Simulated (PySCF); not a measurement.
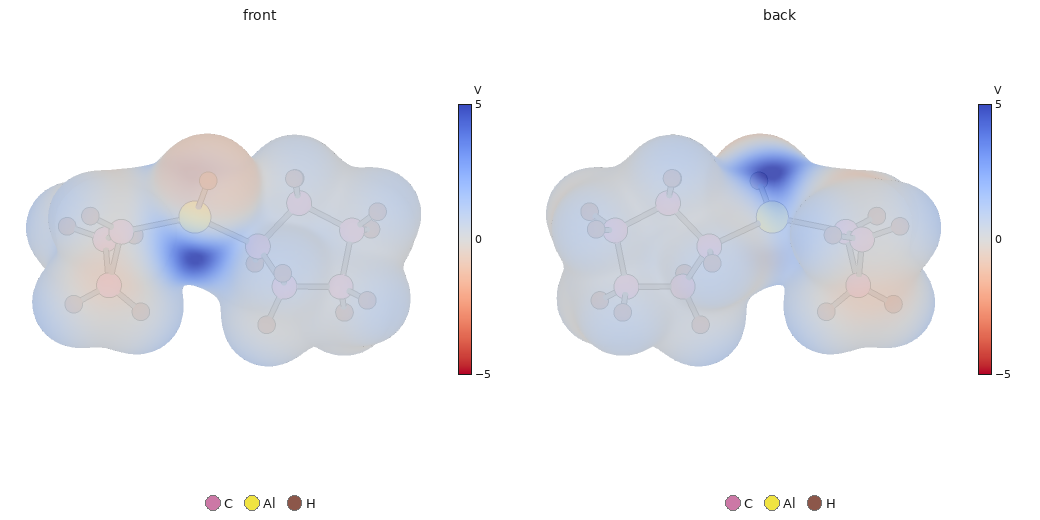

The picture shows: C$_{8}$H$_{15}$Al. The electrostatic potential painted on the density surface at 0.004 e/bohr³, seen from the front and from behind; the colour scale runs from red (negative) to blue (positive).

Geometry: GFN2-xTB.

Computed with PySCF, PBE0/pcSseg-1, SCF density, gas phase, non-relativistic.

```yaml
atoms:
  - { symbol: C, position_ang: [-2.9878, -0.6971, -0.1036] }
  - { symbol: C, position_ang: [-2.7579, 0.5742, -0.9373] }
  - { symbol: C, position_ang: [-1.3684, 1.0675, -0.5344] }
  - { symbol: C, position_ang: [-0.5749, -0.2291, -0.2741] }
  - { symbol: Al, position_ang: [0.9474, 0.1234, 0.9891] }
  - { symbol: C, position_ang: [2.8777, 0.2212, 0.5517] }
  - { symbol: C, position_ang: [3.4530, -0.7181, -0.4942] }
  - { symbol: C, position_ang: [3.2451, 0.7106, -0.8402] }
  - { symbol: C, position_ang: [-1.6184, -1.0651, 0.4949] }
  - { symbol: H, position_ang: [-3.7205, -0.5209, 0.6839] }
  - { symbol: H, position_ang: [-3.3666, -1.5040, -0.7316] }
  - { symbol: H, position_ang: [-2.7624, 0.3321, -2.0015] }
  - { symbol: H, position_ang: [-3.5286, 1.3244, -0.7603] }
  - { symbol: H, position_ang: [-0.9115, 1.6992, -1.2980] }
  - { symbol: H, position_ang: [-1.4358, 1.6467, 0.3941] }
  - { symbol: H, position_ang: [-0.3900, -0.7078, -1.2461] }
  - { symbol: H, position_ang: [0.4799, 0.3990, 2.4409] }
  - { symbol: H, position_ang: [3.6071, 0.5093, 1.3134] }
  - { symbol: H, position_ang: [2.7934, -1.4474, -0.9489] }
  - { symbol: H, position_ang: [4.4645, -1.0761, -0.3635] }
  - { symbol: H, position_ang: [4.1094, 1.3489, -0.9554] }
  - { symbol: H, position_ang: [2.4394, 0.9463, -1.5260] }
  - { symbol: H, position_ang: [-1.4140, -2.1351, 0.4324] }
  - { symbol: H, position_ang: [-1.5917, -0.7823, 1.5561] }
```

> Describe the electrostatic potential map.

The most negative region (about −0.7 V) lies over H17, the most positive (about +4.8 V) over Al5.

> How polar is the molecule by this calculation?

Its dipole moment is 0.72 D.

Time and hardware: the PBE0/pcSseg-1 NMR shielding run behind this (24 atoms in its input) took 2 min of wall time on one thread of Arm Neoverse N1, with a peak memory of 1.1 GiB. The host was shared with other jobs.
